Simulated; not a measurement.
## Molecular dynamics of CH₃ClGeO₂ (part 1 of 3)

- system: CH₃ClGeO₂
- method: RHF/def2-SVP

It belongs to a series of runs on one base structure; here: dynamics from the highest image of the converged band. Figures and captions count atoms from 1; the log counts them from 0 in places.

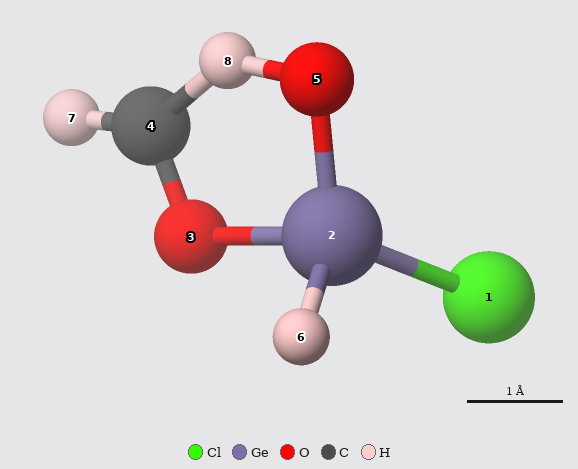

**Figure 1.** The input geometry (ball-and-stick view, seen at a tilt; atoms are numbered from 1 in the order of the input). Sticks mark near contacts.

**Input file**
```yaml
crystal:
  periodic: [false, false, false]
  atoms:
    - { symbol: Cl, position_ang: [-1.306722, 2.389414, -0.052672] }
    - { symbol: Ge, position_ang: [-0.445549, 0.622535, 0.795689] }
    - { symbol: O, position_ang: [0.9881, 0.195848, -0.440077] }
    - { symbol: C, position_ang: [0.74936, -0.913446, -0.951692] }
    - { symbol: O, position_ang: [-1.218352, -0.835452, 0.513625] }
    - { symbol: H, position_ang: [0.234782, 0.978404, 2.097119] }
    - { symbol: H, position_ang: [1.506811, -1.226927, -1.679125] }
    - { symbol: H, position_ang: [-0.416231, -1.267477, -0.338666] }
basis:
  gaussian: { orbitals: def2-SVP }
hamiltonian:
  xc: hf
md:
  timestep: 0.5
  n_steps: 200
  ensemble: nve
  temperature: 300.0
  initial_velocities: maxwell_boltzmann
  seed: 4443
```

Run as:
```bash
dft run input.yaml --threads 2 --pin off --max-ram 3072MiB --backend cpu --events-out ev --progress --plain --runs-dir out
```

**Output**
```
Engine: dft, x86_64-unknown-linux-gnu
Functional definition: HF
  exchange = exact_x
  correlation = 0
1116 factors; integrals over basis functions are off by at most 2.6e-4 eV
mean field evaluation 1: about -74108.6862 eV, gradient 4.6e1 eV
mean field evaluation 2: about -74108.7574 eV, gradient 4.6e1 eV
mean field evaluation 4: about -74113.2390 eV, gradient 3.7e0 eV
mean field evaluation 8: about -74113.2883 eV, gradient 1.3e-1 eV
mean field -74113.28836466 eV, -2723.6131116101 hartree, gradient 2.1e-5 eV, S^2 0.000000; 0 other end points of the search recorded, 0 dependent functions left out
the calculation of the forces begins
reference -74113.28836466 eV, -2723.6131116101 hartree; 37, 37 occupied and 70, 70 virtual orbitals, 1116 factors
md step     0: t =     0.00 fs  T =   300.0 K  F+E_penalty+E_count = -74113.28836466 eV  E_kin = 0.232668 eV  conserved = -74113.05569666 eV  (39 SCF iters)
these checks for a lower state are left out or cut short: starts, cluster_reference, orbital_swaps, neighbouring_geometries, increment
1116 factors; integrals over basis functions are off by at most 2.5e-4 eV
mean field evaluation 16: about -74113.2860 eV, gradient 4.1e-4 eV
mean field -74113.28603408 eV, -2723.6130259628 hartree, gradient 2.3e-5 eV, S^2 0.000000; 0 other end points of the search recorded, 0 dependent functions left out
the calculation of the forces begins
reference -74113.28603408 eV, -2723.6130259628 hartree; 37, 37 occupied and 70, 70 virtual orbitals, 1116 factors
md step     1: t =     0.50 fs  T =   297.0 K  F+E_penalty+E_count = -74113.28603408 eV  E_kin = 0.230363 eV  conserved = -74113.05567059 eV  (40 SCF iters)
[... from here on the SCF iterations and repeated set-up lines of each step are left out, up to the last step ...]
md step     2: t =     1.00 fs  T =   288.6 K  F+E_penalty+E_count = -74113.27943463 eV  E_kin = 0.223831 eV  conserved = -74113.05560379 eV  (41 SCF iters)
md step     3: t =     1.50 fs  T =   276.1 K  F+E_penalty+E_count = -74113.26961277 eV  E_kin = 0.214102 eV  conserved = -74113.05551027 eV  (40 SCF iters)
md step     4: t =     2.00 fs  T =   261.3 K  F+E_penalty+E_count = -74113.25805973 eV  E_kin = 0.202657 eV  conserved = -74113.05540294 eV  (40 SCF iters)
md step     5: t =     2.50 fs  T =   246.5 K  F+E_penalty+E_count = -74113.24649433 eV  E_kin = 0.191199 eV  conserved = -74113.05529545 eV  (40 SCF iters)
md step     6: t =     3.00 fs  T =   234.0 K  F+E_penalty+E_count = -74113.23665491 eV  E_kin = 0.181457 eV  conserved = -74113.05519775 eV  (41 SCF iters)
md step     7: t =     3.50 fs  T =   225.7 K  F+E_penalty+E_count = -74113.23013669 eV  E_kin = 0.175019 eV  conserved = -74113.05511778 eV  (39 SCF iters)
md step     8: t =     4.00 fs  T =   223.3 K  F+E_penalty+E_count = -74113.22827137 eV  E_kin = 0.173211 eV  conserved = -74113.05506059 eV  (40 SCF iters)
md step     9: t =     4.50 fs  T =   228.2 K  F+E_penalty+E_count = -74113.23204591 eV  E_kin = 0.177015 eV  conserved = -74113.05503133 eV  (39 SCF iters)
md step    10: t =     5.00 fs  T =   241.1 K  F+E_penalty+E_count = -74113.24203427 eV  E_kin = 0.186998 eV  conserved = -74113.05503579 eV  (39 SCF iters)
md step    11: t =     5.50 fs  T =   262.1 K  F+E_penalty+E_count = -74113.25832327 eV  E_kin = 0.203242 eV  conserved = -74113.05508175 eV  (41 SCF iters)
md step    12: t =     6.00 fs  T =   290.4 K  F+E_penalty+E_count = -74113.28041639 eV  E_kin = 0.225238 eV  conserved = -74113.05517878 eV  (41 SCF iters)
md step    13: t =     6.50 fs  T =   324.7 K  F+E_penalty+E_count = -74113.30712132 eV  E_kin = 0.251788 eV  conserved = -74113.05533347 eV  (40 SCF iters)
md step    14: t =     7.00 fs  T =   362.2 K  F+E_penalty+E_count = -74113.33647519 eV  E_kin = 0.280931 eV  conserved = -74113.05554386 eV  (41 SCF iters)
md step    15: t =     7.50 fs  T =   399.7 K  F+E_penalty+E_count = -74113.36580552 eV  E_kin = 0.310017 eV  conserved = -74113.05578805 eV  (39 SCF iters)
md step    16: t =     8.00 fs  T =   433.3 K  F+E_penalty+E_count = -74113.39207220 eV  E_kin = 0.336056 eV  conserved = -74113.05601669 eV  (39 SCF iters)
md step    17: t =     8.50 fs  T =   459.6 K  F+E_penalty+E_count = -74113.41258186 eV  E_kin = 0.356422 eV  conserved = -74113.05616002 eV  (40 SCF iters)
md step    18: t =     9.00 fs  T =   476.8 K  F+E_penalty+E_count = -74113.42595393 eV  E_kin = 0.369794 eV  conserved = -74113.05615983 eV  (39 SCF iters)
md step    19: t =     9.50 fs  T =   485.9 K  F+E_penalty+E_count = -74113.43286982 eV  E_kin = 0.376851 eV  conserved = -74113.05601900 eV  (40 SCF iters)
md step    20: t =    10.00 fs  T =   490.1 K  F+E_penalty+E_count = -74113.43592525 eV  E_kin = 0.380097 eV  conserved = -74113.05582807 eV  (39 SCF iters)
md step    21: t =    10.50 fs  T =   493.2 K  F+E_penalty+E_count = -74113.43826281 eV  E_kin = 0.382539 eV  conserved = -74113.05572405 eV  (41 SCF iters)
md step    22: t =    11.00 fs  T =   497.5 K  F+E_penalty+E_count = -74113.44162132 eV  E_kin = 0.385835 eV  conserved = -74113.05578661 eV  (41 SCF iters)
md step    23: t =    11.50 fs  T =   501.9 K  F+E_penalty+E_count = -74113.44523186 eV  E_kin = 0.389262 eV  conserved = -74113.05596987 eV  (41 SCF iters)
md step    24: t =    12.00 fs  T =   503.4 K  F+E_penalty+E_count = -74113.44653223 eV  E_kin = 0.390400 eV  conserved = -74113.05613221 eV  (41 SCF iters)
md step    25: t =    12.50 fs  T =   499.1 K  F+E_penalty+E_count = -74113.44324153 eV  E_kin = 0.387097 eV  conserved = -74113.05614444 eV  (41 SCF iters)
md step    26: t =    13.00 fs  T =   489.1 K  F+E_penalty+E_count = -74113.43528619 eV  E_kin = 0.379317 eV  conserved = -74113.05596889 eV  (41 SCF iters)
md step    27: t =    13.50 fs  T =   476.7 K  F+E_penalty+E_count = -74113.42540527 eV  E_kin = 0.369742 eV  conserved = -74113.05566290 eV  (42 SCF iters)
md step    28: t =    14.00 fs  T =   468.1 K  F+E_penalty+E_count = -74113.41833342 eV  E_kin = 0.363002 eV  conserved = -74113.05533094 eV  (41 SCF iters)
md step    29: t =    14.50 fs  T =   469.5 K  F+E_penalty+E_count = -74113.41922756 eV  E_kin = 0.364153 eV  conserved = -74113.05507449 eV  (41 SCF iters)
md step    30: t =    15.00 fs  T =   486.3 K  F+E_penalty+E_count = -74113.43208944 eV  E_kin = 0.377125 eV  conserved = -74113.05496403 eV  (40 SCF iters)
md step    31: t =    15.50 fs  T =   520.4 K  F+E_penalty+E_count = -74113.45864481 eV  E_kin = 0.403615 eV  conserved = -74113.05502975 eV  (40 SCF iters)
md step    32: t =    16.00 fs  T =   570.7 K  F+E_penalty+E_count = -74113.49784673 eV  E_kin = 0.442584 eV  conserved = -74113.05526317 eV  (40 SCF iters)
md step    33: t =    16.50 fs  T =   632.3 K  F+E_penalty+E_count = -74113.54600831 eV  E_kin = 0.490388 eV  conserved = -74113.05562009 eV  (40 SCF iters)
md step    34: t =    17.00 fs  T =   698.2 K  F+E_penalty+E_count = -74113.59752360 eV  E_kin = 0.541501 eV  conserved = -74113.05602269 eV  (40 SCF iters)
md step    35: t =    17.50 fs  T =   760.4 K  F+E_penalty+E_count = -74113.64611006 eV  E_kin = 0.589739 eV  conserved = -74113.05637083 eV  (40 SCF iters)
md step    36: t =    18.00 fs  T =   812.1 K  F+E_penalty+E_count = -74113.68638332 eV  E_kin = 0.629818 eV  conserved = -74113.05656568 eV  (40 SCF iters)
md step    37: t =    18.50 fs  T =   849.5 K  F+E_penalty+E_count = -74113.71535559 eV  E_kin = 0.658801 eV  conserved = -74113.05655445 eV  (40 SCF iters)
md step    38: t =    19.00 fs  T =   872.7 K  F+E_penalty+E_count = -74113.73319424 eV  E_kin = 0.676822 eV  conserved = -74113.05637181 eV  (40 SCF iters)
md step    39: t =    19.50 fs  T =   885.2 K  F+E_penalty+E_count = -74113.74264043 eV  E_kin = 0.686498 eV  conserved = -74113.05614201 eV  (41 SCF iters)
md step    40: t =    20.00 fs  T =   891.1 K  F+E_penalty+E_count = -74113.74711357 eV  E_kin = 0.691100 eV  conserved = -74113.05601318 eV  (39 SCF iters)
md step    41: t =    20.50 fs  T =   892.8 K  F+E_penalty+E_count = -74113.74850956 eV  E_kin = 0.692453 eV  conserved = -74113.05605638 eV  (38 SCF iters)
md step    42: t =    21.00 fs  T =   889.6 K  F+E_penalty+E_count = -74113.74615192 eV  E_kin = 0.689937 eV  conserved = -74113.05621512 eV  (39 SCF iters)
md step    43: t =    21.50 fs  T =   878.4 K  F+E_penalty+E_count = -74113.73760432 eV  E_kin = 0.681249 eV  conserved = -74113.05635493 eV  (39 SCF iters)
md step    44: t =    22.00 fs  T =   856.5 K  F+E_penalty+E_count = -74113.72065847 eV  E_kin = 0.664298 eV  conserved = -74113.05636009 eV  (39 SCF iters)
md step    45: t =    22.50 fs  T =   823.8 K  F+E_penalty+E_count = -74113.69510557 eV  E_kin = 0.638912 eV  conserved = -74113.05619344 eV  (39 SCF iters)
md step    46: t =    23.00 fs  T =   783.3 K  F+E_penalty+E_count = -74113.66336366 eV  E_kin = 0.607470 eV  conserved = -74113.05589375 eV  (39 SCF iters)
md step    47: t =    23.50 fs  T =   740.6 K  F+E_penalty+E_count = -74113.62994506 eV  E_kin = 0.574406 eV  conserved = -74113.05553925 eV  (39 SCF iters)
md step    48: t =    24.00 fs  T =   702.8 K  F+E_penalty+E_count = -74113.60029140 eV  E_kin = 0.545082 eV  conserved = -74113.05520942 eV  (39 SCF iters)
md step    49: t =    24.50 fs  T =   676.4 K  F+E_penalty+E_count = -74113.57952896 eV  E_kin = 0.524562 eV  conserved = -74113.05496713 eV  (39 SCF iters)
md step    50: t =    25.00 fs  T =   666.1 K  F+E_penalty+E_count = -74113.57145383 eV  E_kin = 0.516601 eV  conserved = -74113.05485330 eV  (39 SCF iters)
md step    51: t =    25.50 fs  T =   674.3 K  F+E_penalty+E_count = -74113.57785916 eV  E_kin = 0.522972 eV  conserved = -74113.05488720 eV  (38 SCF iters)
md step    52: t =    26.00 fs  T =   700.3 K  F+E_penalty+E_count = -74113.59822046 eV  E_kin = 0.543155 eV  conserved = -74113.05506514 eV  (39 SCF iters)
md step    53: t =    26.50 fs  T =   740.6 K  F+E_penalty+E_count = -74113.62974766 eV  E_kin = 0.574384 eV  conserved = -74113.05536339 eV  (39 SCF iters)
md step    54: t =    27.00 fs  T =   789.2 K  F+E_penalty+E_count = -74113.66779717 eV  E_kin = 0.612065 eV  conserved = -74113.05573259 eV  (39 SCF iters)
md step    55: t =    27.50 fs  T =   838.8 K  F+E_penalty+E_count = -74113.70666563 eV  E_kin = 0.650564 eV  conserved = -74113.05610119 eV  (39 SCF iters)
md step    56: t =    28.00 fs  T =   882.4 K  F+E_penalty+E_count = -74113.74072678 eV  E_kin = 0.684343 eV  conserved = -74113.05638343 eV  (39 SCF iters)
md step    57: t =    28.50 fs  T =   914.5 K  F+E_penalty+E_count = -74113.76577080 eV  E_kin = 0.709273 eV  conserved = -74113.05649793 eV  (39 SCF iters)
md step    58: t =    29.00 fs  T =   933.3 K  F+E_penalty+E_count = -74113.78020423 eV  E_kin = 0.723796 eV  conserved = -74113.05640849 eV  (39 SCF iters)
md step    59: t =    29.50 fs  T =   940.4 K  F+E_penalty+E_count = -74113.78552640 eV  E_kin = 0.729364 eV  conserved = -74113.05616213 eV  (39 SCF iters)
md step    60: t =    30.00 fs  T =   940.8 K  F+E_penalty+E_count = -74113.78555263 eV  E_kin = 0.729663 eV  conserved = -74113.05589002 eV  (40 SCF iters)
md step    61: t =    30.50 fs  T =   939.6 K  F+E_penalty+E_count = -74113.78443688 eV  E_kin = 0.728697 eV  conserved = -74113.05574021 eV  (42 SCF iters)
md step    62: t =    31.00 fs  T =   939.6 K  F+E_penalty+E_count = -74113.78448872 eV  E_kin = 0.728708 eV  conserved = -74113.05578023 eV  (41 SCF iters)
md step    63: t =    31.50 fs  T =   940.3 K  F+E_penalty+E_count = -74113.78518842 eV  E_kin = 0.729236 eV  conserved = -74113.05595241 eV  (40 SCF iters)
md step    64: t =    32.00 fs  T =   938.6 K  F+E_penalty+E_count = -74113.78402865 eV  E_kin = 0.727904 eV  conserved = -74113.05612428 eV  (40 SCF iters)
md step    65: t =    32.50 fs  T =   931.3 K  F+E_penalty+E_count = -74113.77844175 eV  E_kin = 0.722253 eV  conserved = -74113.05618892 eV  (40 SCF iters)
md step    66: t =    33.00 fs  T =   917.1 K  F+E_penalty+E_count = -74113.76740567 eV  E_kin = 0.711285 eV  conserved = -74113.05612037 eV  (41 SCF iters)
md step    67: t =    33.50 fs  T =   897.3 K  F+E_penalty+E_count = -74113.75188447 eV  E_kin = 0.695922 eV  conserved = -74113.05596248 eV  (41 SCF iters)
md step    68: t =    34.00 fs  T =   874.8 K  F+E_penalty+E_count = -74113.73421693 eV  E_kin = 0.678432 eV  conserved = -74113.05578448 eV  (41 SCF iters)
md step    69: t =    34.50 fs  T =   852.9 K  F+E_penalty+E_count = -74113.71708334 eV  E_kin = 0.661440 eV  conserved = -74113.05564376 eV  (41 SCF iters)
md step    70: t =    35.00 fs  T =   834.3 K  F+E_penalty+E_count = -74113.70260990 eV  E_kin = 0.647038 eV  conserved = -74113.05557220 eV  (41 SCF iters)
md step    71: t =    35.50 fs  T =   820.4 K  F+E_penalty+E_count = -74113.69185252 eV  E_kin = 0.636276 eV  conserved = -74113.05557662 eV  (41 SCF iters)
md step    72: t =    36.00 fs  T =   811.0 K  F+E_penalty+E_count = -74113.68466476 eV  E_kin = 0.629017 eV  conserved = -74113.05564779 eV  (42 SCF iters)
md step    73: t =    36.50 fs  T =   804.7 K  F+E_penalty+E_count = -74113.67985238 eV  E_kin = 0.624089 eV  conserved = -74113.05576293 eV  (42 SCF iters)
md step    74: t =    37.00 fs  T =   799.0 K  F+E_penalty+E_count = -74113.67555300 eV  E_kin = 0.619665 eV  conserved = -74113.05588781 eV  (41 SCF iters)
md step    75: t =    37.50 fs  T =   791.5 K  F+E_penalty+E_count = -74113.66981194 eV  E_kin = 0.613836 eV  conserved = -74113.05597569 eV  (42 SCF iters)
md step    76: t =    38.00 fs  T =   780.5 K  F+E_penalty+E_count = -74113.66133418 eV  E_kin = 0.605360 eV  conserved = -74113.05597466 eV  (42 SCF iters)
md step    77: t =    38.50 fs  T =   766.5 K  F+E_penalty+E_count = -74113.65028337 eV  E_kin = 0.594436 eV  conserved = -74113.05584688 eV  (42 SCF iters)
md step    78: t =    39.00 fs  T =   752.0 K  F+E_penalty+E_count = -74113.63881325 eV  E_kin = 0.583213 eV  conserved = -74113.05560058 eV  (42 SCF iters)
md step    79: t =    39.50 fs  T =   742.1 K  F+E_penalty+E_count = -74113.63085868 eV  E_kin = 0.575544 eV  conserved = -74113.05531507 eV  (42 SCF iters)
md step    80: t =    40.00 fs  T =   742.3 K  F+E_penalty+E_count = -74113.63085566 eV  E_kin = 0.575730 eV  conserved = -74113.05512595 eV  (33 SCF iters)
md step    81: t =    40.50 fs  T =   756.2 K  F+E_penalty+E_count = -74113.64166660 eV  E_kin = 0.586511 eV  conserved = -74113.05515559 eV  (32 SCF iters)
md step    82: t =    41.00 fs  T =   783.1 K  F+E_penalty+E_count = -74113.66276429 eV  E_kin = 0.607337 eV  conserved = -74113.05542759 eV  (41 SCF iters)
md step    83: t =    41.50 fs  T =   817.6 K  F+E_penalty+E_count = -74113.68990627 eV  E_kin = 0.634066 eV  conserved = -74113.05583989 eV  (41 SCF iters)
md step    84: t =    42.00 fs  T =   851.6 K  F+E_penalty+E_count = -74113.71667109 eV  E_kin = 0.660444 eV  conserved = -74113.05622739 eV  (42 SCF iters)
md step    85: t =    42.50 fs  T =   877.4 K  F+E_penalty+E_count = -74113.73696034 eV  E_kin = 0.680502 eV  conserved = -74113.05645832 eV  (41 SCF iters)
md step    86: t =    43.00 fs  T =   890.4 K  F+E_penalty+E_count = -74113.74704511 eV  E_kin = 0.690554 eV  conserved = -74113.05649084 eV  (42 SCF iters)
md step    87: t =    43.50 fs  T =   889.6 K  F+E_penalty+E_count = -74113.74627614 eV  E_kin = 0.689908 eV  conserved = -74113.05636777 eV  (42 SCF iters)
md step    88: t =    44.00 fs  T =   877.2 K  F+E_penalty+E_count = -74113.73650439 eV  E_kin = 0.680333 eV  conserved = -74113.05617098 eV  (42 SCF iters)
md step    89: t =    44.50 fs  T =   857.3 K  F+E_penalty+E_count = -74113.72085259 eV  E_kin = 0.664877 eV  conserved = -74113.05597608 eV  (42 SCF iters)
md step    90: t =    45.00 fs  T =   833.8 K  F+E_penalty+E_count = -74113.70252346 eV  E_kin = 0.646695 eV  conserved = -74113.05582847 eV  (42 SCF iters)
```

The run behind this (8 atoms in its input) needed 4.7 min of wall time on 2 threads of Intel Xeon Platinum 8488C (Sapphire Rapids), with a peak memory of 0.26 GiB. The host was shared, so the time is rough. The program was a development build.
